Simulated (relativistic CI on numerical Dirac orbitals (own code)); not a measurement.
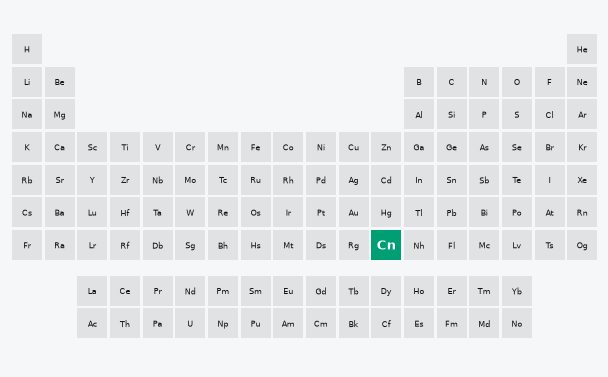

Fig. 1: The place of copernicium in the periodic table.

# Relativistic CI calculation, with input and output: Cn²⁺

Cn²⁺. Level asked for: Dirac-Coulomb-Breit CI, KLI orbitals optimised for each configuration, model QED (radiative potential, 1s self-energy scaled to tabulated hydrogen-like ionisation energies), numerical settings as typed (relativistic CI on numerical Dirac orbitals, in-house).

### Input
```
atom Cn  Z=112  charge=2  electrons=110
nucleus A=285  rms_radius_fm=6.0716
hamiltonian dirac-coulomb  breit=on  qed=on  c_scale=1
orbitals kli  potential=per-configuration
slater_scale 1
correlation none
mixing on
grid step=0.6 r_max=107.9
scf mixing=0.4 start=green max_iterations=90 tolerance=2e-08 node_fill=0.05
configurations
  [Rn] 5f14 6d9 7s
  [Rn] 5f14 6d10
  [Rn] 5f14 6d8 7s2
end
```

Hardware: 1 CPU thread, shared host.

Launched within a batch (the task file carries these settings):
```bash
python <driver script> task.json out
```

The program writes its results to a structured record and prints no log; tables and figures of this report are taken from that record.

### What the run reported

| quantity | value |
| --- | --- |
| outcome | refused by the program |

### Diagnosis

One thing in this input was made wrong on purpose: grid. The program refused the input; the driver noted: the grid has 31 points, outside 40 to 4096.
